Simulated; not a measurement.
# KHf2O2: one candidate of a structure search

The task: take a trial cell of KHf2O2 to zero force and stress.

Program: an electronic-structure code. Level of theory: DFT PBE, scalar-relativistic, plane waves, PAW. These are calculated values, not measurements.

### Step 1. The structure to begin with

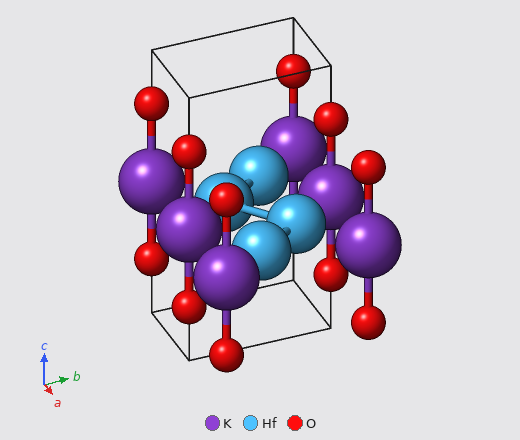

Start, viewed slightly off an axis; potassium purple, hafnium blue, oxygen red. 2×1×1 cells are drawn. Atoms on the faces are drawn again on the opposite ones.

Coordinates:

```cif
data_structure
_symmetry_space_group_name_H-M 'P6/mmm'
_symmetry_Int_Tables_number 191
_cell_length_a 4.2469
_cell_length_b 4.2469
_cell_length_c 6.1007
_cell_angle_alpha 90.000
_cell_angle_beta 90.000
_cell_angle_gamma 120.000
_cell_volume 95.29
loop_
_atom_site_label
_atom_site_type_symbol
_atom_site_symmetry_multiplicity
_atom_site_Wyckoff_symbol
_atom_site_fract_x
_atom_site_fract_y
_atom_site_fract_z
_atom_site_occupancy
K1 K 1 b 0.00000 0.00000 0.50000 1
Hf1 Hf 2 d 0.33333 0.66667 0.50000 1
O1 O 2 e 0.00000 0.00000 0.79532 1
```

A structure generator made this guess: random cell by space group and Wyckoff sites (P6/mmm, No. 191). Lengths come from tabulated atomic sizes and are only a guess.

### Step 2. Probe: one point on a coarse mesh

Contents of input.yaml:

```yaml
crystal:
  lattice:
    - [4.24694067, 0.0, 0.0]
    - [-2.12347033, 3.67795851, 0.0]
    - [0.0, 0.0, 6.10066456]
  atoms:
    - { symbol: K, position: [0.0, 0.0, 0.5] }
    - { symbol: Hf, position: [0.33333333, 0.66666667, 0.5] }
    - { symbol: Hf, position: [0.66666667, 0.33333333, 0.5] }
    - { symbol: O, position: [0.0, 0.0, 0.79531844] }
    - { symbol: O, position: [0.0, 0.0, 0.20468156] }
basis:
  ecutwfc: 420
kpoints:
  mp_grid: { grid: [6, 6, 4] }
hamiltonian:
  xc: pbe
scf:
  occupations: { method: gaussian, width: 0.1 }
  lower_state_search: "off"
output:
  forces: true
  stress: true
  eigenvalues: true
```

Started as:

```
> dft run input.yaml --threads 1 --pin off --max-ram 2560MiB --backend cpu --events-out ev --progress --plain --runs-dir out
```

The program printed, cut to the lines that bear on the results:

```text
Warning: RAYON_NUM_THREADS=1 ignored (pool sized by the plan → 1); use --threads N
[...]
Pseudopotentials: kind: paw
Pseudopotential: K, paw, valence charge 9, recommended cutoff 420 eV (normal), K.paw
Pseudopotential: Hf, paw, valence charge 26, recommended cutoff 420 eV (normal), Hf.paw
Pseudopotential: O, paw, valence charge 6, recommended cutoff 420 eV (normal), O.paw
Functional definition: PBE
[...]
Crystal: 5 atoms, lattice volume = 95.293 Å³
Basis set: ecut = 420 eV, 1875 PW (Γ), exchange–correlation on 60×60×90 points (8 copies of the dense FFT grid, shifted against one another)
Bands: 44, of which v1, the nominal top of the filled ones, is band 37 counted from 1 (36 counted from 0)
Symmetry: 24 space group operations
[...]
SCF converged after 10 iterations
Free energy (F): -34094.018925 eV
[...]
E sigma→0 (E₀):  -34094.003406 eV
Entropy (-TS):   -0.031039 eV (-6.208 meV/atom)
Fermi energy:    10.889499 eV
[...]
--- Forces (eV/Å), atoms counted from 1 ---
  atom   1  K     -0.00000000    -0.00000000     0.00000000
  atom   2  Hf     0.00000000    -0.00000000     0.00000000
  atom   3  Hf    -0.00000000     0.00000000     0.00000000
  atom   4  O     -0.00000000     0.00000000     3.55459823
  atom   5  O     -0.00000000     0.00000000    -3.55459823
[...]
--- Stress (GPa, compression-positive) ---
       48.843082      -0.000000       0.000000
       -0.000000      48.843082       0.000000
        0.000000       0.000000      17.135344
  P = ⅓ Tr σ = 38.2738 GPa (382.738 kbar)
--- Band table (eV; the first three rows and the last of 21) ---
[...]
```

Wall time 7.6 s (1 thread of Arm Neoverse V1, shared host); peak memory 0.39 GiB.

From the probe: pressure 38.3 GPa, largest force 3.55 eV/Å, gap on this mesh none (metal). A guess like this is first relaxed loosely on the coarse mesh.

(Part 1 of 3 ends here.)
